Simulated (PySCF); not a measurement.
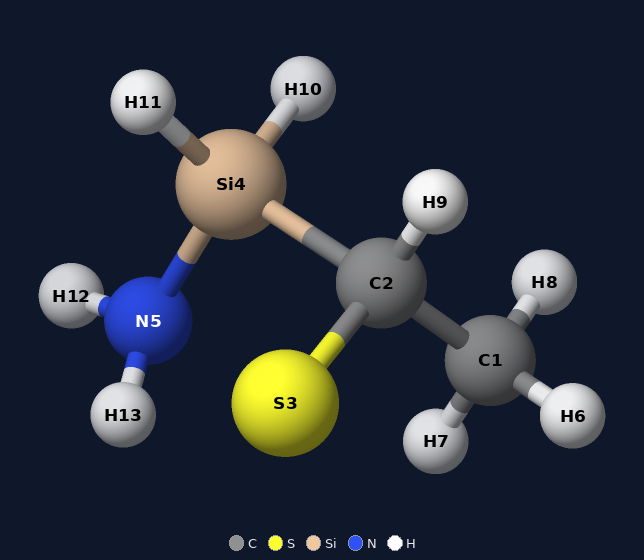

The species is neutral and a spin doublet. Computed geometry: GFN2-xTB optimisation. No frequency run is at hand to confirm it as a minimum. Level of theory: UKS B3LYP, pcH-1 on C H N S Si, non-relativistic (PySCF 2.14.0). The run warned: orbitally degenerate or nearly so: second-order g, spin-orbit hyperfine and D do not apply. Fermi-contact and spin-dipolar terms alone, no spin-orbit part.

> Which nucleus has the largest dipolar (anisotropic) hyperfine coupling?

33S at S3: principal values −79.7, −79.7, 159.4 MHz.

List the isotropic and dipolar parts for the nuclei with the largest dipolar parts, one of each equivalent set.

```tsv
atom	isotope	a_iso (MHz)	dipolar part (MHz)
S3	33S	12.8	−79.7, −79.7, 159.4
Si4	29Si	−79.1	−17.7, 8.5, 9.2
C2	13C	−4.6	−8.8, −6.9, 15.7
H9	1H	46.8	−4.7, −3.3, 8.0
H13	1H	−1.6	−4.1, −1.5, 5.6
H6	1H	4.5	−3.1, −1.9, 4.9
H7	1H	2.1	−2.4, −2.1, 4.5
H11	1H	−2.8	−2.9, −1.5, 4.4
```

The geometry is semi-empirical. Around Si such bond lengths and angles can be off by a tenth of an ångström or more and by several degrees, and values that hang on the shape move with them.

Timing: the PySCF run behind this (13 atoms in its input) took 86 s of wall time on one thread of Intel Xeon Platinum 8375C, with a peak memory of 0.86 GiB. The host was shared, so the time is rough.
